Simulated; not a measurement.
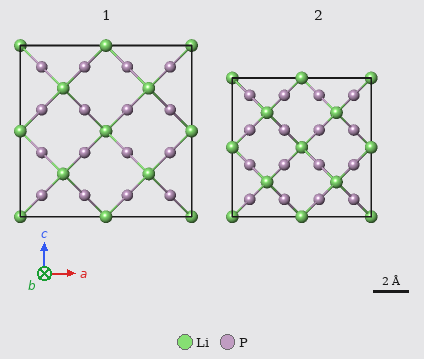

Two geometries of solid LiP₂ (built on the beta-cristobalite type) (coarse preliminary run), drawn at one scale. One is the start of a relaxation, the other its converged end. Style: ball-and-stick. Shown: the conventional cell (4 times the calculation's cell), along the b axis. Lengths and directions refer to the drawn axes.

Level of theory: DFT PBE, scalar-relativistic, plane waves, PAW. Set-up: plane-wave cutoff 420 eV; k-point mesh 4 × 4 × 4; occupations gaussian; smearing width 0.1 eV; no spin polarisation; cell and atoms relaxed; force threshold 0.04 eV/Å; at most 70 steps.

Q: Which of the two is the end point?

A: Structure 1 is the relaxed one. Case: beta-cristobalite type (Fd-3m, No. 227). The energy falls by 6.196 eV per cell of the calculation in 6 accepted moves (8 points after the start). All forces vanish by symmetry, so only the cell relaxes. The pressure goes from 28.98 to 0.29 GPa. The SCF was repeated twice at an unchanged geometry on a basis and grid sized afresh for the cell, which shifted the energy by 0.261 eV per cell of the calculation at most. No atom moves by more than 0.005 Å relative to the cell. Cell: a = b = c 7.948 → 9.807 Å (+23.4 %). Volume +87.9 %. Near-neighbour distances that change, for instance: P–P 2.810 → 3.467 Å, Li–P 1.721 → 2.123 Å. The space group stays Fd-3m (No. 227).

Time and hardware: the PBE cell relaxation behind this (6 atoms in its input) took 19 s on one thread of Arm Neoverse V1, with a peak memory of 0.42 GiB. Command: `dft run input.yaml --threads 1 --pin off --max-ram 2560MiB --backend cpu --events-out ev --progress --plain --runs-dir out`. The host was shared, so the time is rough. The program was a development build.
